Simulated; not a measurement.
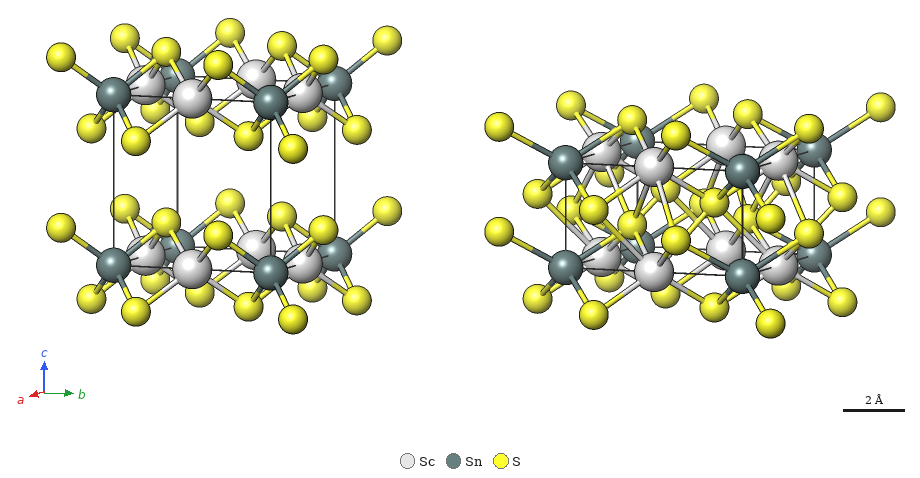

Two geometries of a crystal of Sc$_{2}$SnS$_{4}$ (built on the Cu2WS4-111 type type), drawn at one scale. One is the start of a relaxation, the other its converged end. The picture is a ball-and-stick view of the cell of the calculation, seen slightly off an axis.

Computed with an electronic-structure code, DFT, PBEsol, plane waves, PAW. (plane-wave cutoff 420 eV; k-point mesh 4 × 4 × 4; occupations fermi dirac; smearing width 0.03 eV; no spin polarisation; cell and atoms relaxed; force threshold 0.01 eV/Å; at most 120 steps)

Q: Which geometry has the lower energy?

A: The right one is the relaxed one. The largest moves relative to the cell, 0.55 Å, are those of S atoms. Sn and Sc stay in place. The drawn cell changes as follows: a = b 5.595 → 6.295 Å (+12.5 %), c 5.668 → 3.487 Å (−38.5 %); the volume changes by −22.1 %. Near-neighbour distances that change, for instance: S–Sc 4.766 → 3.121 Å, S–Sn 2.308 → 2.715 Å, Sc–Sn 2.798 → 3.148 Å, S–Sc 2.387 → 2.584 Å. New near contacts form, among them: S–Sc (4.77 → 3.12 Å). Bond angles that change, for instance: S–Sc–S 112.1° → 98.7°, S–Sn–S 109.5° → 122.6°, S–Sc–S 112.1° → 119.4°. The space group stays P-42m (No. 111). The energy falls by 435 meV per atom in 15 accepted moves (17 points after the start). The largest force component goes from 2.2 to 0.00026 eV/Å. The pressure goes from 13.00 to 0.00 GPa. At 2 points the geometry stayed and the basis and grid were re-selected for the new cell (energy shift of 0.8 meV per atom at most each time). Cost: 47 s on 4 threads of Arm Neoverse V1 (shared host), peak memory 0.51 GiB.
